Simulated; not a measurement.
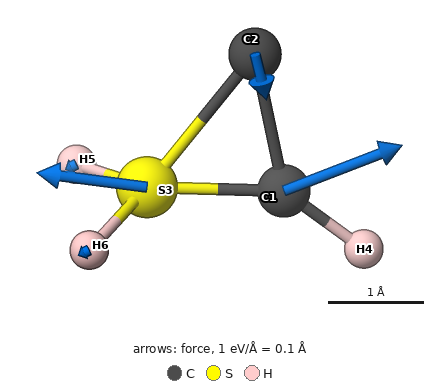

Starting geometry of C2H3S (charge +1) with the computed forces as blue arrows. Style: ball-and-stick. Shown at a tilt.

These are results of RKS PBE-D4/def2-SVP, not measurements.

The input:
```yaml
crystal:
  periodic: [false, false, false]
  atoms:
    - {symbol: C, position_ang: [-0.325032, -0.706998, -0.264586]}
    - {symbol: C, position_ang: [0.710792, -0.988825, 0.920119]}
    - {symbol: S, position_ang: [0.160478, 0.605078, 0.095969]}
    - {symbol: H, position_ang: [-0.992356, -1.244825, -0.930739]}
    - {symbol: H, position_ang: [1.097362, 1.204707, -0.686522]}
    - {symbol: H, position_ang: [-0.619845, 1.413182, 0.862561]}
basis:
  gaussian: {orbitals: def2-SVP}
total_charge: 1
hamiltonian: {xc: pbe, dispersion: d4}
relax: {f_tol: 0.03, max_steps: 250}
```

Launched with:
```bash
dft run in.yaml --threads 2 --pin off --events-out ev --progress --plain --max-ram 4352MiB
```

> What follows when this structure is relaxed?

It isn't relaxed: the largest force vector, on C1, is 13.53 eV/Å. The final displacements follow the starting forces only in part (cosine between the two patterns 0.30). After 17 accepted moves (18 points after the start) the energy has fallen by 68.2 kcal/mol. Largest force component: 13 eV/Å at the start, 0.025 eV/Å at the end. The line search rejected the trial step at point 15 of the run, counted from 0. The largest move after the best rigid fit is that of C2, 0.88 Å. By element the largest moves are C 0.88 Å, S 0.52 Å, H 0.46 Å. Some distances before and after: C2–S3 1.877 → 2.741 Å, C1–S3 1.445 → 1.762 Å, C1–C2 1.599 → 1.335 Å, C1–H4 1.086 → 1.118 Å. Bond angles that change, for instance: C2–C1–S3 76.0° → 124.0°, C2–C1–H4 140.0° → 113.2°, H5–S3–H6 117.2° → 93.8°. The run took 14 s on 2 threads of Arm Neoverse V1, with other jobs on the host.
